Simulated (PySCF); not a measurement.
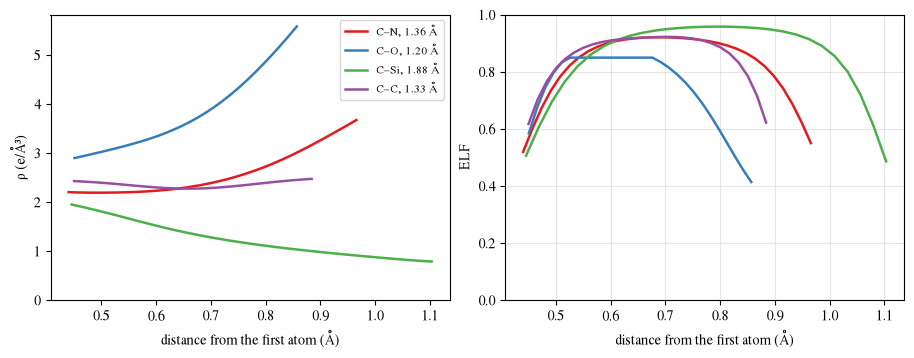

The picture shows: C5H7NOSi. Total electron density and electron localisation function along straight lines between neighbouring atoms. The curves leave out the atomic cores.

Geometry: GFN2-xTB.

Method: PySCF, PBE0/pcSseg-1, SCF density, gas phase, non-relativistic.

```xyz
15

O     2.4796   -1.8401    0.1323
C     2.6588   -0.6674   -0.0650
N     1.7122    0.2975   -0.1634
C     0.3279    0.1377   -0.0499
C    -0.3363   -1.0089    0.1761
Si   -2.1779   -0.6511    0.2487
C    -1.8086    1.1758   -0.0752
C    -0.4901    1.3445   -0.1905
H     3.6727   -0.2368   -0.1935
H     2.0238    1.2441   -0.3316
H     0.1740   -1.9466    0.2919
H    -2.7787   -0.8680    1.5654
H    -2.9565   -1.2636   -0.8281
H    -2.5006    1.9962   -0.1616
H    -0.0049    2.2946   -0.3774
```

> What kind of bonding do the profiles show?

C–N (1.36 Å): ρ is about 2.3 e/Å³ halfway; the ELF peaks at about 0.90 between the atoms (a covalent bond).
C–O (1.20 Å): ρ at the midpoint is about 3.3 e/Å³; the ELF peaks at about 0.85 between the atoms (a multiple bond).
C–Si (1.88 Å): ρ is about 0.94 e/Å³ halfway; the ELF peaks at about 0.95 between the atoms; localised, covalent bonding.
C–C (1.33 Å): ρ is about 2.3 e/Å³ halfway; the ELF peaks at about 0.90 between the atoms; a multiple bond.

Cost: the PBE0/pcSseg-1 NMR shielding run behind this (15 atoms in its input) took 86 s (wall time) on one thread of AMD EPYC, with a peak memory of 0.8 GiB. The host was shared with other jobs, which can slow a run.
